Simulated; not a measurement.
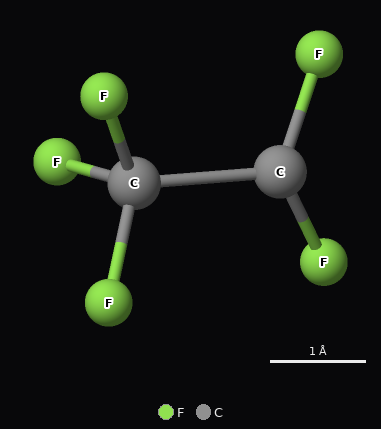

*The structure as given in the input (ball-and-stick view, seen at a tilt).*

## Geometry relaxation of C2F5 (charge +1)

System: C2F5, charge +1.
Method: HF/STO-3G, UHF.

The geometry was optimised with HF/STO-3G. Figures and captions count atoms from 1; the log counts them from 0 in places.

## Output
```
The last accepted step is kept in runs//last_step.txt (removed where the run ends without a failure and the disk answers)
Functional definition: HF
  name "HF"
  exchange = exact_x
  correlation = 0
545 factors; integrals over basis functions are off by at most 1.2e-5 eV
mean field evaluation 1: about -15352.2101 eV, gradient 4.3e1 eV
mean field evaluation 2: about -15352.4073 eV, gradient 4.4e1 eV
mean field evaluation 4: about -15365.3793 eV, gradient 3.3e0 eV
mean field evaluation 8: about -15365.5283 eV, gradient 1.3e-1 eV
mean field evaluation 16: about -15362.2127 eV, gradient 1.9e0 eV
mean field evaluation 32: about -15361.7440 eV, gradient 1.4e0 eV
mean field -15365.52876631 eV, -564.6727670324 hartree, gradient 6.3e-6 eV, S^2 0.000000; 0 other end points of the search recorded, 0 dependent functions left out
the calculation of the forces begins
reference -15365.52876631 eV, -564.6727670324 hartree; 28, 28 occupied and 7, 7 virtual orbitals, 545 factors
relax step   1: F+E_penalty+E_count = -15365.52876631 eV  Δ(F+E_penalty+E_count) = +0.000e0 eV  max|allowed force component| = 7.298e0 eV/Å  Δτ_max = 0.0000 Å  (83 SCF iters, accepted)
these checks for a lower state are left out or cut short: starts, cluster_reference, orbital_swaps, neighbouring_geometries, increment
545 factors; integrals over basis functions are off by at most 1.3e-5 eV
mean field -15366.52641495 eV, -564.7094299438 hartree, gradient 1.7e-5 eV, S^2 0.000000; 0 other end points of the search recorded, 0 dependent functions left out
the calculation of the forces begins
reference -15366.52641495 eV, -564.7094299438 hartree; 28, 28 occupied and 7, 7 virtual orbitals, 545 factors
relax step   2: F+E_penalty+E_count = -15366.52641495 eV  Δ(F+E_penalty+E_count) = -9.976e-1 eV  max|allowed force component| = 3.129e0 eV/Å  Δτ_max = 0.1994 Å  (33 SCF iters, accepted)
these checks for a lower state are left out or cut short: starts, cluster_reference, orbital_swaps, neighbouring_geometries, increment
545 factors; integrals over basis functions are off by at most 1.2e-5 eV
mean field evaluation 64: about -15366.6116 eV, gradient 3.8e-1 eV
mean field -15366.61272831 eV, -564.7126019013 hartree, gradient 9.8e-6 eV, S^2 0.000000; 0 other end points of the search recorded, 0 dependent functions left out
the calculation of the forces begins
reference -15366.61272831 eV, -564.7126019013 hartree; 28, 28 occupied and 7, 7 virtual orbitals, 545 factors
relax step   3: F+E_penalty+E_count = -15366.61272831 eV  Δ(F+E_penalty+E_count) = -8.631e-2 eV  max|allowed force component| = 2.196e0 eV/Å  Δτ_max = 0.0475 Å  (37 SCF iters, accepted)
these checks for a lower state are left out or cut short: starts, cluster_reference, orbital_swaps, neighbouring_geometries, increment
545 factors; integrals over basis functions are off by at most 1.1e-5 eV
mean field -15366.70102573 eV, -564.7158467713 hartree, gradient 1.6e-5 eV, S^2 0.000000; 0 other end points of the search recorded, 0 dependent functions left out
the calculation of the forces begins
reference -15366.70102573 eV, -564.7158467713 hartree; 28, 28 occupied and 7, 7 virtual orbitals, 545 factors
relax step   4: F+E_penalty+E_count = -15366.70102573 eV  Δ(F+E_penalty+E_count) = -8.830e-2 eV  max|allowed force component| = 1.072e0 eV/Å  Δτ_max = 0.1998 Å  (34 SCF iters, accepted)
these checks for a lower state are left out or cut short: starts, cluster_reference, orbital_swaps, neighbouring_geometries, increment
545 factors; integrals over basis functions are off by at most 1.1e-5 eV
mean field -15366.74889772 eV, -564.7176060348 hartree, gradient 1.2e-5 eV, S^2 0.000000; 0 other end points of the search recorded, 0 dependent functions left out
the calculation of the forces begins
reference -15366.74889772 eV, -564.7176060348 hartree; 28, 28 occupied and 7, 7 virtual orbitals, 545 factors
relax step   5: F+E_penalty+E_count = -15366.74889772 eV  Δ(F+E_penalty+E_count) = -4.787e-2 eV  max|allowed force component| = 2.473e-1 eV/Å  Δτ_max = 0.1004 Å  (36 SCF iters, accepted)
these checks for a lower state are left out or cut short: starts, cluster_reference, orbital_swaps, neighbouring_geometries, increment
545 factors; integrals over basis functions are off by at most 1.1e-5 eV
mean field -15366.75134063 eV, -564.7176958099 hartree, gradient 1.4e-5 eV, S^2 0.000000; 0 other end points of the search recorded, 0 dependent functions left out
the calculation of the forces begins
reference -15366.75134063 eV, -564.7176958099 hartree; 28, 28 occupied and 7, 7 virtual orbitals, 545 factors
relax step   6: F+E_penalty+E_count = -15366.75134063 eV  Δ(F+E_penalty+E_count) = -2.443e-3 eV  max|allowed force component| = 1.095e-1 eV/Å  Δτ_max = 0.0167 Å  (30 SCF iters, accepted)
these checks for a lower state are left out or cut short: starts, cluster_reference, orbital_swaps, neighbouring_geometries, increment
545 factors; integrals over basis functions are off by at most 1.1e-5 eV
mean field -15366.75149418 eV, -564.7177014530 hartree, gradient 1.2e-5 eV, S^2 0.000000; 0 other end points of the search recorded, 0 dependent functions left out
the calculation of the forces begins
reference -15366.75149418 eV, -564.7177014530 hartree; 28, 28 occupied and 7, 7 virtual orbitals, 545 factors
relax step   7: F+E_penalty+E_count = -15366.75149418 eV  Δ(F+E_penalty+E_count) = -1.536e-4 eV  max|allowed force component| = 7.859e-2 eV/Å  Δτ_max = 0.0064 Å  (31 SCF iters, accepted)
these checks for a lower state are left out or cut short: starts, cluster_reference, orbital_swaps, neighbouring_geometries, increment
545 factors; integrals over basis functions are off by at most 1.1e-5 eV
mean field -15366.75184997 eV, -564.7177145278 hartree, gradient 1.2e-5 eV, S^2 0.000000; 0 other end points of the search recorded, 0 dependent functions left out
the calculation of the forces begins
reference -15366.75184997 eV, -564.7177145278 hartree; 28, 28 occupied and 7, 7 virtual orbitals, 545 factors
relax step   8: F+E_penalty+E_count = -15366.75184997 eV  Δ(F+E_penalty+E_count) = -3.558e-4 eV  max|allowed force component| = 2.839e-2 eV/Å  Δτ_max = 0.0023 Å  (30 SCF iters, accepted)
these checks for a lower state are left out or cut short: starts, cluster_reference, orbital_swaps, neighbouring_geometries, increment
545 factors; integrals over basis functions are off by at most 1.1e-5 eV
mean field evaluation 96: about -15366.7508 eV, gradient 3.8e-1 eV
mean field -15366.75185701 eV, -564.7177147864 hartree, gradient 1.2e-5 eV, S^2 0.000000; 0 other end points of the search recorded, 0 dependent functions left out
the calculation of the forces begins
reference -15366.75185701 eV, -564.7177147864 hartree; 28, 28 occupied and 7, 7 virtual orbitals, 545 factors
relax step   9: F+E_penalty+E_count = -15366.75185701 eV  Δ(F+E_penalty+E_count) = -7.039e-6 eV  max|allowed force component| = 1.150e-2 eV/Å  Δτ_max = 0.0013 Å  (31 SCF iters, accepted)
these checks for a lower state are left out or cut short: starts, cluster_reference, orbital_swaps, neighbouring_geometries, increment
545 factors; integrals over basis functions are off by at most 1.1e-5 eV
mean field -15366.75186590 eV, -564.7177151133 hartree, gradient 1.3e-5 eV, S^2 0.000000; 0 other end points of the search recorded, 0 dependent functions left out
the calculation of the forces begins
reference -15366.75186590 eV, -564.7177151133 hartree; 28, 28 occupied and 7, 7 virtual orbitals, 545 factors
relax step  10: F+E_penalty+E_count = -15366.75186590 eV  Δ(F+E_penalty+E_count) = -8.895e-6 eV  max|allowed force component| = 3.092e-3 eV/Å  Δτ_max = 0.0007 Å  (31 SCF iters, accepted)
```

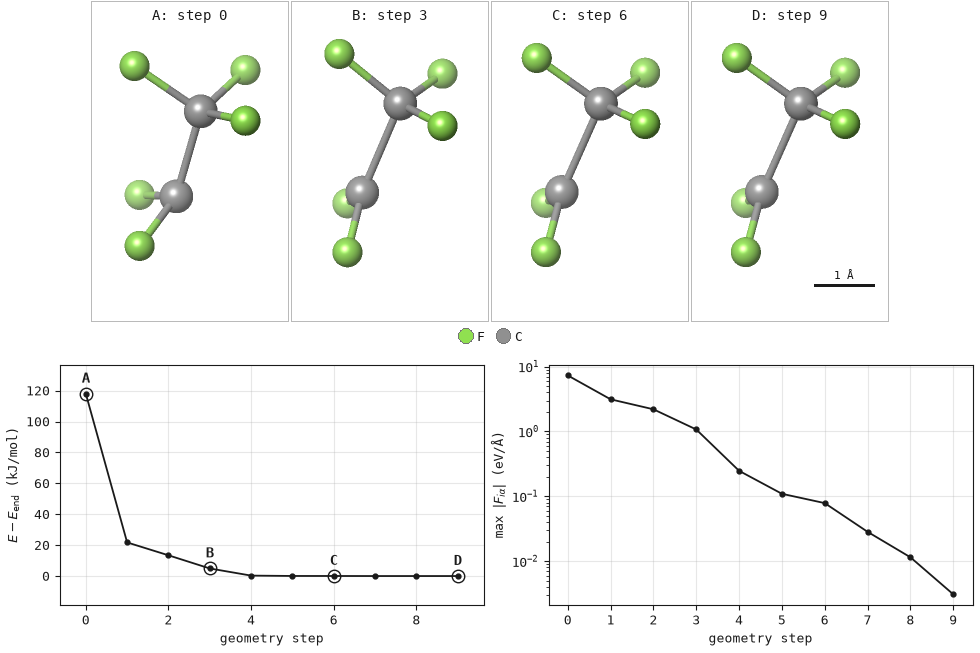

*Frames of the relaxation (ball-and-stick view, seen at an oblique angle) above the curves, on which the letters mark them (the first geometry is step 0 here and step 1 in the log).*

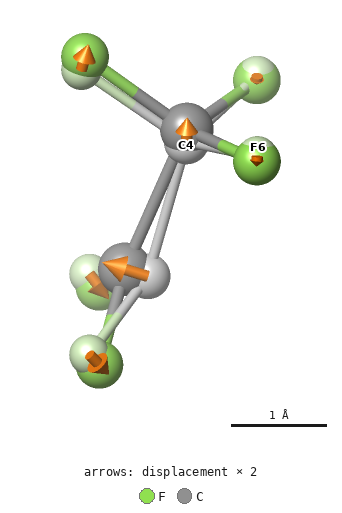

*Start (faint) and end (solid) with the displacements as orange arrows, magnified 2 times (ball-and-stick view, seen at an oblique angle). The two geometries are laid on each other by the best rigid fit.*

The atom that moves furthest after the best rigid fit is C2 (0.25 Å). By element the largest moves are C 0.25 Å, F 0.17 Å. Among the contacts that change: C2–C4 1.587 → 1.720 Å, C2–F3 1.350 → 1.287 Å, C4–F7 1.375 → 1.353 Å, C4–F5 1.371 → 1.350 Å. Among the angles that change: F1–C2–C4 115.3° → 122.7°, C2–C4–F7 111.6° → 105.3°, F5–C4–F7 108.2° → 112.9°. The energy falls by 118.0 kJ/mol in 9 geometry steps. Largest force component: 7.3 eV/Å at the start, 0.0031 eV/Å at the end. (Atoms are counted from 1 in the order of the input.)

```
545 factors; integrals over basis functions are off by at most 1.1e-5 eV
mean field -15366.75186590 eV, -564.7177151133 hartree, gradient 1.2e-5 eV, S^2 0.000000; 1 other end points of the search recorded, 0 dependent functions left out
the calculation of the forces begins
reference -15366.75186590 eV, -564.7177151133 hartree; 28, 28 occupied and 7, 7 virtual orbitals, 545 factors
Total energy: -15366.75186590 eV, -564.7177151133 hartree
Atom 0 at     1.609169    -0.864507     0.716322 Å, force     0.000252    -0.000449     0.000942 eV/Å
Atom 1 at     0.346349    -0.676312     0.554401 Å, force    -0.000125    -0.000541    -0.001321 eV/Å
Atom 2 at    -0.403953    -1.495977     1.203668 Å, force     0.000433    -0.000389     0.000896 eV/Å
Atom 3 at    -0.287027     0.563782    -0.455158 Å, force    -0.000853     0.000361    -0.003092 eV/Å
Atom 4 at     0.618885     1.564408    -0.423790 Å, force    -0.000910    -0.000063     0.000500 eV/Å
Atom 5 at    -1.476162     0.907695     0.083914 Å, force     0.000903     0.000496     0.000069 eV/Å
Atom 6 at    -0.407251     0.000901    -1.679347 Å, force     0.000299     0.000585     0.002007 eV/Å
Dipole moment:     0.219133    -0.427939     0.350725 e Å
```

## Trajectory as extended XYZ (Å, eV, eV/Å), 10 frames, from step=1 to step=10
```
7
Properties=species:S:1:pos:R:3:forces:R:3 step=1 energy=-15365.52877
F     1.6179   -0.8857    0.5492   -2.9517   1.3212   1.7929
C     0.3377   -0.5037    0.7423    1.7533  -7.2976  -2.2149
F    -0.4687   -1.5404    1.0542    2.1841   2.9326   0.5500
C    -0.2400    0.5014   -0.3418   -1.9808   5.0895  -1.5883
F     0.5893    1.5867   -0.4653    0.0983  -0.5808   0.2783
F    -1.4840    0.9369    0.0371    0.3595  -0.4987   0.2148
F    -0.3521   -0.0952   -1.5757    0.5373  -0.9663   0.9671
7
Properties=species:S:1:pos:R:3:forces:R:3 step=2 energy=-15366.52642
F     1.6324   -0.8904    0.6388   -2.6458   0.6354   0.0256
C     0.3335   -0.6169    0.5782    1.3707  -3.1290   1.6076
F    -0.4393   -1.5404    1.1402    1.5938   1.9656  -1.0004
C    -0.2725    0.5766   -0.3784   -0.6145   1.0106  -1.2293
F     0.6036    1.6147   -0.4600   -0.2563  -0.4127   0.3413
F    -1.5075    0.9532    0.0515    0.5536  -0.1593   0.1452
F    -0.3502   -0.0969   -1.5702   -0.0014   0.0895   0.1100
7
Properties=species:S:1:pos:R:3:forces:R:3 step=3 energy=-15366.61273
F     1.6288   -0.8809    0.6725   -2.1959   0.3847  -0.2846
C     0.3350   -0.6489    0.5432    1.1264  -1.9687   2.1019
F    -0.4277   -1.5262    1.1702    1.2722   1.4729  -1.1239
C    -0.2808    0.5822   -0.4056   -0.3072   0.2273  -0.9741
F     0.6103    1.6066   -0.4446   -0.3035  -0.3800   0.2022
F    -1.5015    0.9448    0.0672    0.5119  -0.1248   0.0047
F    -0.3642   -0.0777   -1.6029   -0.1040   0.3886   0.0737
7
Properties=species:S:1:pos:R:3:forces:R:3 step=4 energy=-15366.70103
F     1.6022   -0.8457    0.7343    0.8360  -0.1282   0.2045
C     0.3494   -0.6762    0.5671   -0.4203   0.5115  -1.0723
F    -0.4016   -1.4742    1.2194   -0.4537  -0.5326   0.5166
C    -0.2863    0.5550   -0.4637    0.0152  -0.2216  -0.2235
F     0.6563    1.5218   -0.4286   -0.2747   0.2673   0.2004
F    -1.4823    0.8513    0.0898    0.1395   0.3969   0.0988
F    -0.4376    0.0679   -1.7184    0.1580  -0.2933   0.2755
7
Properties=species:S:1:pos:R:3:forces:R:3 step=5 energy=-15366.74890
F     1.6059   -0.8570    0.7068    0.1046  -0.0636   0.0491
C     0.3438   -0.6717    0.5499   -0.0097   0.0414   0.0136
F    -0.4096   -1.4891    1.1948   -0.0211  -0.1031   0.0796
C    -0.2858    0.5613   -0.4533    0.0221   0.1149   0.2398
F     0.6212    1.5626   -0.4184   -0.0436  -0.0027  -0.0612
F    -1.4746    0.9055    0.0895    0.0074   0.0136  -0.0735
F    -0.4009   -0.0116   -1.6693   -0.0596  -0.0004  -0.2473
7
Properties=species:S:1:pos:R:3:forces:R:3 step=6 energy=-15366.75134
F     1.6073   -0.8624    0.7152    0.0213   0.0162  -0.0082
C     0.3449   -0.6731    0.5526    0.0384  -0.0908   0.0413
F    -0.4042   -1.4934    1.2022   -0.0277   0.0011   0.0034
C    -0.2865    0.5627   -0.4544   -0.0143  -0.0298  -0.0967
F     0.6210    1.5622   -0.4213   -0.0181   0.0165  -0.0231
F    -1.4755    0.9051    0.0867   -0.0053   0.0204  -0.0262
F    -0.4070   -0.0012   -1.6809    0.0057   0.0663   0.1095
7
Properties=species:S:1:pos:R:3:forces:R:3 step=7 energy=-15366.75149
F     1.6112   -0.8629    0.7156   -0.0625  -0.0396   0.0228
C     0.3472   -0.6787    0.5546   -0.0321   0.0786  -0.0293
F    -0.4066   -1.4958    1.2041    0.0767   0.0041  -0.0110
C    -0.2874    0.5643   -0.4558    0.0148  -0.0207   0.0337
F     0.6194    1.5648   -0.4235   -0.0304  -0.0300  -0.0030
F    -1.4766    0.9078    0.0845    0.0372  -0.0090  -0.0193
F    -0.4071    0.0004   -1.6795   -0.0038   0.0167   0.0061
7
Properties=species:S:1:pos:R:3:forces:R:3 step=8 energy=-15366.75185
F     1.6092   -0.8639    0.7162   -0.0015  -0.0065   0.0015
C     0.3463   -0.6767    0.5539   -0.0017   0.0095   0.0053
F    -0.4043   -1.4956    1.2037    0.0053  -0.0042  -0.0002
C    -0.2868    0.5634   -0.4547   -0.0075   0.0021  -0.0284
F     0.6189    1.5643   -0.4236   -0.0014  -0.0050   0.0026
F    -1.4761    0.9076    0.0841    0.0048  -0.0030   0.0011
F    -0.4073    0.0009   -1.6796    0.0022   0.0072   0.0182
7
Properties=species:S:1:pos:R:3:forces:R:3 step=9 energy=-15366.75186
F     1.6092   -0.8646    0.7158   -0.0052   0.0010   0.0048
C     0.3463   -0.6758    0.5549    0.0013  -0.0115  -0.0095
F    -0.4041   -1.4962    1.2032    0.0053   0.0043   0.0023
C    -0.2870    0.5637   -0.4550   -0.0024   0.0080   0.0003
F     0.6188    1.5646   -0.4238   -0.0010  -0.0015  -0.0013
F    -1.4762    0.9079    0.0839    0.0010  -0.0009  -0.0017
F    -0.4070    0.0004   -1.6790    0.0011   0.0005   0.0051
7
Properties=species:S:1:pos:R:3:forces:R:3 step=10 energy=-15366.75187
F     1.6092   -0.8645    0.7163    0.0003  -0.0004   0.0009
C     0.3463   -0.6763    0.5544   -0.0001  -0.0005  -0.0013
F    -0.4040   -1.4960    1.2037    0.0004  -0.0004   0.0009
C    -0.2870    0.5638   -0.4552   -0.0009   0.0004  -0.0031
F     0.6189    1.5644   -0.4238   -0.0009  -0.0001   0.0005
F    -1.4762    0.9077    0.0839    0.0009   0.0005   0.0001
F    -0.4073    0.0009   -1.6793    0.0003   0.0006   0.0020
```

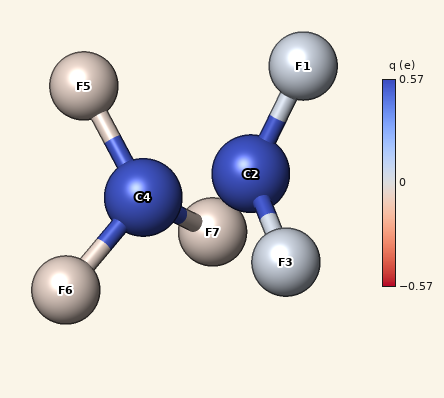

*Mulliken charges, as the colour of each atom (ball-and-stick view, seen at a tilt; atoms are numbered from 1 in the order of the input).*

By element: F −0.06 to +0.04 and C +0.54 to +0.55 e.

The run was set up as follows.

## The input
```yaml
basis:
  gaussian: {orbitals: STO-3G}
crystal:
  periodic: [false, false, false]
  atoms:
    - {symbol: F, position_ang: [1.617877, -0.885707, 0.549225]}
    - {symbol: C, position_ang: [0.337667, -0.503706, 0.742294]}
    - {symbol: F, position_ang: [-0.468674, -1.540373, 1.054188]}
    - {symbol: C, position_ang: [-0.240032, 0.501363, -0.341843]}
    - {symbol: F, position_ang: [0.589297, 1.586663, -0.465255]}
    - {symbol: F, position_ang: [-1.484029, 0.936948, 0.037149]}
    - {symbol: F, position_ang: [-0.352096, -0.095198, -1.575748]}
total_charge: 1
magnetization: {spin_polarized: true, initial_magnetization: 0}
hamiltonian: {xc: hf}
relax: {}
```

Command:
```bash
dft run input.yaml --threads 1 --pin off --max-ram 3480MiB --events-out events.jsonl --progress --plain --runs-dir runs
```

## Summary

- outcome: converged
- total energy: −564.717715 hartree
- basis functions: 35
- largest force: 0.003 eV/Å
- SCF solution under orbital rotations: stable
- hardware: 1 thread of Arm Neoverse V1, 112 GiB of memory available, shared host
- wall time: 11 s
- peak memory: 0.1 GiB
